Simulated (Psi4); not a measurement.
# Property calculation, with input and output: CHNO

System: CHNO, SMILES N=C=O.
Method: PBE/def2-SVP, RKS (Psi4 1.11).

The geometry comes from this level: PBE0-D4/def2-TZVP.

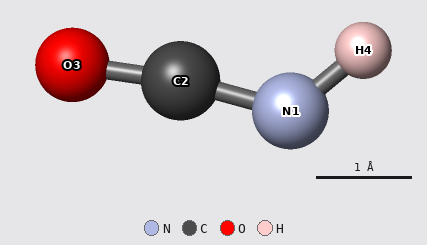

Fig. 1: The input geometry (ball-and-stick view, seen on its broad side; atoms are numbered from 1 in the order of the input). Bond lengths as drawn: C–N 1.21 Å, C–O 1.16 Å and H–N 1.00 Å.

**Key numbers**

```tsv
quantity	value
outcome	converged
total energy	−168.377757 hartree
basis functions	47
HOMO	−7.09 eV
LUMO	−0.57 eV
dipole moment	2.09 D
hardware	1 thread of Intel Xeon @ 2.90GHz (Ice Lake), 64 GiB of memory available, shared host
wall time	6 s
peak memory	0.48 GiB
```

**Input (chno.dat)**
```
memory 1600 mb

molecule {
  0 1
  N      0.505000    -0.390800    -0.422600
  C     -0.462300     0.160800     0.046400
  O     -1.461800     0.645200     0.383400
  H      1.419000    -0.415200    -0.007200
  symmetry c1
}

set {
  basis def2-SVP
  reference rks
  puream true
  scf_type pk
  dft_radial_points 99
  dft_spherical_points 590
}

e, wfn = energy("pbe", return_wfn=True)
oeprop(wfn, "DIPOLE", "QUADRUPOLE", "MULLIKEN_CHARGES", "LOWDIN_CHARGES")
```

Launched with:
```bash
psi4 chno.dat chno.out -n 1
```

**What the program printed**
```
Psi4 1.11 release

   => Loading Basis Set <=

    Name: DEF2-SVP
    Role: ORBITAL
    Keyword: BASIS

         ---------------------------------------------------------
                                   SCF
                              RKS Reference
                        1 Threads,   1525 MiB Core
         ---------------------------------------------------------

  ==> Geometry <==

    Molecular point group: c1
    Full point group: C1

    Geometry (in Angstrom), charge = 0, multiplicity = 1:

       Center              X                  Y                   Z               Mass
    ------------   -----------------  -----------------  -----------------  -----------------
         N            0.979989504005    -0.538656024515    -0.440371896068    14.003074004430
         C            0.012689504005     0.012943975485     0.028628103932    12.000000000000
         O           -0.986810495995     0.497343975485     0.365628103932    15.994914619570
         H            1.893989504005    -0.563056024515    -0.024971896068     1.007825032230

  Running in c1 symmetry.

  Rotational constants: A =     29.59982  B =      0.37232  C =      0.36770 [cm^-1]
  Rotational constants: A = 887380.23329  B =  11161.96235  C =  11023.30510 [MHz]
  Nuclear repulsion =   59.480594069378860

  Charge       = 0
  Multiplicity = 1
  Electrons    = 22
  Nalpha       = 11
  Nbeta        = 11

  ==> Algorithm <==

  SCF Algorithm Type is PK.
  DIIS enabled.
  MOM disabled.
  Fractional occupation disabled.
  Guess Type is SAD.
  Energy threshold   = 1.00e-06
  Density threshold  = 1.00e-06
  Integral threshold = 1.00e-12

  ==> Primary Basis <==

  Basis Set: DEF2-SVP
    Blend: DEF2-SVP
    Number of shells: 21
    Number of basis functions: 47
    Number of Cartesian functions: 50
    Spherical Harmonics?: true
    Max angular momentum: 2

  ==> DFT Potential <==

   => LibXC <=

    Version 7.1.2

   => Composite Functional: PBE <=

    PBE GGA Exchange-Correlation Functional

    Deriv               =              1
    GGA                 =           TRUE
    Meta                =          FALSE

    Exchange Hybrid     =          FALSE
    MP2 Hybrid          =          FALSE

   => Exchange Functionals <=

    1.0000     XC_GGA_X_PBE

   => Correlation Functionals <=

    1.0000     XC_GGA_C_PBE

   => LibXC Density Thresholds  <==

    XC_GGA_C_PBE:  1.00E-12
    XC_GGA_X_PBE:  1.00E-15

   => Molecular Quadrature <=

    Radial Scheme          =       TREUTLER
    Pruning Scheme         =           NONE
    Nuclear Scheme         =       TREUTLER

    Blocking Scheme        =         OCTREE
    BS radius alpha        =              1
    Pruning alpha          =              1
    Radial Points          =             99
    Spherical Points       =            590
    Total Points           =         222640
    Total Blocks           =           1688
    Max Points             =            256
    Max Functions          =             47
    Weights Tolerance      =       1.00E-15

  ==> Integral Setup <==

  Using in-core PK algorithm.
   Calculation information:
      Number of atoms:                   4
      Number of AO shells:              21
      Number of primitives:             41
      Number of atomic orbitals:        50
      Number of basis functions:        47

      Integral cutoff                 1.00e-12
      Number of threads:                 1

  Performing in-core PK
  Using 1273512 doubles for integral storage.
  We computed 26462 shell quartets total.
  Whereas there are 26796 unique shell quartets.

  ==> DiskJK: Disk-Based J/K Matrices <==

    J tasked:                  Yes
    K tasked:                   No
    wK tasked:                  No
    Memory [MiB]:              872
    Schwarz Cutoff:          1E-12

  Cached 100.0% of DFT collocation blocks in 0.265 [GiB].

  Minimum eigenvalue in the overlap matrix is 3.4246613680E-03.
  Reciprocal condition number of the overlap matrix is 8.3231124962E-04.
    Using symmetric orthogonalization.

  ==> Pre-Iterations <==

  SCF Guess: Superposition of Atomic Densities via on-the-fly atomic UHF (no occupation information).

   -------------------------
    Irrep   Nso     Nmo
   -------------------------
     A         47      47
   -------------------------
    Total      47      47
   -------------------------

  ==> Iterations <==

                        Total Energy        Delta E     RMS |[F,P]|

   @RKS iter SAD:  -168.09028475742062   -1.68090e+02   0.00000e+00
   @RKS iter   1:  -168.15433524264412   -6.40505e-02   1.55038e-02 ADIIS/DIIS
   @RKS iter   2:  -167.72820661291260    4.26129e-01   2.50870e-02 ADIIS/DIIS
   @RKS iter   3:  -168.29066393508697   -5.62457e-01   8.99389e-03 ADIIS/DIIS
   @RKS iter   4:  -168.35945928131929   -6.87953e-02   4.55920e-03 ADIIS/DIIS
   @RKS iter   5:  -168.37696990020945   -1.75106e-02   9.17333e-04 ADIIS/DIIS
   @RKS iter   6:  -168.37774734596621   -7.77446e-04   9.69518e-05 DIIS
   @RKS iter   7:  -168.37775664525677   -9.29929e-06   1.57091e-05 DIIS
   @RKS iter   8:  -168.37775689431373   -2.49057e-07   2.95990e-06 DIIS
   @RKS iter   9:  -168.37775690254088   -8.22715e-09   2.49289e-07 DIIS
  Energy and wave function converged.

  ==> Post-Iterations <==

   Electrons on quadrature grid:
      Ntotal   =   21.9999999764 ; deviation = -2.355e-08

    Orbital Energies [Eh]
    ---------------------

    Doubly Occupied:

       1A    -18.805871     2A    -14.015089     3A    -10.021817
       4A     -1.010281     5A     -0.853196     6A     -0.545523
       7A     -0.440928     8A     -0.412722     9A     -0.408943
      10A     -0.282156    11A     -0.260400

    Virtual:

      12A     -0.020817    13A      0.033748    14A      0.034218
      15A      0.132773    16A      0.361172    17A      0.411231
      18A      0.419191    19A      0.442644    20A      0.552883
      21A      0.660163    22A      0.726632    23A      0.740671
      24A      0.829634    25A      0.943300    26A      0.987515
      27A      1.016641    28A      1.056928    29A      1.282238
      30A      1.437765    31A      1.484741    32A      1.501029
      33A      1.550497    34A      1.582517    35A      1.634371
      36A      2.087788    37A      2.318572    38A      2.403631
      39A      2.495192    40A      2.545497    41A      2.585120
      42A      2.642359    43A      2.980698    44A      3.227016
      45A      3.315251    46A      3.518048    47A      3.681454

    Final Occupation by Irrep:
              A
    DOCC [    11 ]
    NA   [    11 ]
    NB   [    11 ]

  @RKS Final Energy:  -168.37775690254088

   => Energetics <=

    Nuclear Repulsion Energy =             59.4805940693788600
    One-Electron Energy =                -346.5464787417927255
    Two-Electron Energy =                 139.7560542831485861
    DFT Exchange-Correlation Energy =     -21.0679265132756086
    Empirical Dispersion Energy =           0.0000000000000000
    VV10 Nonlocal Energy =                  0.0000000000000000
    Total Energy =                       -168.3777569025408809

Computation Completed

Properties will be evaluated at   0.000000,   0.000000,   0.000000 [a0]

Properties computed using the SCF density matrix

 Multipole Moments:

 ------------------------------------------------------------------------------------
     Multipole            Electronic (a.u.)      Nuclear  (a.u.)        Total (a.u.)
 ------------------------------------------------------------------------------------

 L = 1.  Multiply by 2.5417464519 to convert [e a0] to [Debye]
 Dipole X            :         -0.9895469            1.7679693            0.7784224
 Dipole Y            :          0.4448298           -0.5238936           -0.0790638
 Dipole Z            :          0.2733297           -0.0203745            0.2529552
 Magnitude           :                                                    0.8223010

 ------------------------------------------------------------------------------------

	total time  =          5 seconds =       0.08 minutes

Properties will be evaluated at   0.000000,   0.000000,   0.000000 [a0]
OEProp: No title given, name of density matrix used for the following properties is 'SCF density'

 Multipole Moments:

 ------------------------------------------------------------------------------------
     Multipole            Electronic (a.u.)      Nuclear  (a.u.)        Total (a.u.)
 ------------------------------------------------------------------------------------

 L = 1.  Multiply by 2.5417464519 to convert [e a0] to [Debye]
 Dipole X            :         -0.9895469            1.7679693            0.7784224
 Dipole Y            :          0.4448298           -0.5238936           -0.0790638
 Dipole Z            :          0.2733297           -0.0203745            0.2529552
 Magnitude           :                                                    0.8223010

 L = 2.  Multiply by 1.3450342976 to convert [e a0^2] to [Debye ang]
 Quadrupole XX       :        -74.9698477           64.6404802          -10.3293676
 Quadrupole XY       :         31.3198911          -31.0213098            0.2985813
 Quadrupole XZ       :         22.6315090          -21.2566952            1.3748138
 Quadrupole YY       :        -27.9937618           15.4552036          -12.5385582
 Quadrupole YZ       :        -11.8871259           11.1827547           -0.7043712
 Quadrupole ZZ       :        -21.2603503            8.6866300          -12.5737203
 Traceless XX        :        -33.5618611           35.0463756            1.4845145
 Traceless YY        :         13.4142248          -14.1389010           -0.7246762
 Traceless ZZ        :         20.1476364          -20.9074746           -0.7598383

 ------------------------------------------------------------------------------------
  Mulliken Charges: (a.u.)
   Center  Symbol    Alpha    Beta     Spin     Total
       1     N     3.55898  3.55898  0.00000 -0.11796
       2     C     2.97815  2.97815  0.00000  0.04371
       3     O     4.04284  4.04284  0.00000 -0.08568
       4     H     0.42003  0.42003  0.00000  0.15993

   Total alpha = 11.00000, Total beta = 11.00000, Total charge = -0.00000

  Lowdin Charges: (a.u.)
   Center  Symbol    Alpha    Beta     Spin     Total
       1     N     3.56067  3.56067  0.00000 -0.12133
       2     C     2.96526  2.96526  0.00000  0.06948
       3     O     4.02312  4.02312  0.00000 -0.04624
       4     H     0.45095  0.45095  0.00000  0.09809

  Total alpha = 11.00000, Total beta = 11.00000, Total charge = -0.00000

    Psi4 run time: 0:00:04.71
```

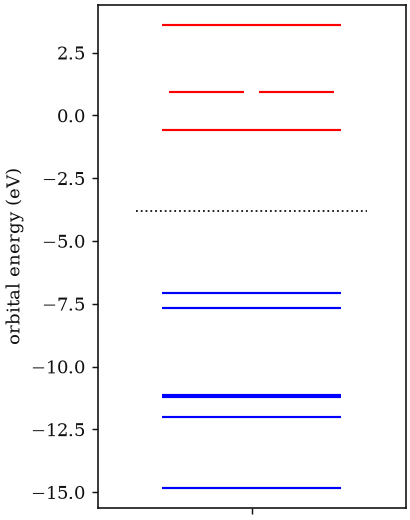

Fig. 2: Orbital energies near the frontier; the dotted line parts filled from empty levels, and levels within 0.02 eV of each other stand side by side. Highest filled −7.09 eV, lowest empty −0.57 eV, 6.52 eV apart.

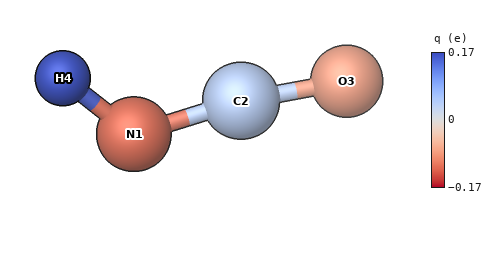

Fig. 3: Mulliken charges, as the colour of each atom (ball-and-stick view, seen at an oblique angle; atoms are numbered from 1 in the order of the input). By element: N −0.12, C +0.04, O −0.09 and H +0.16 e.
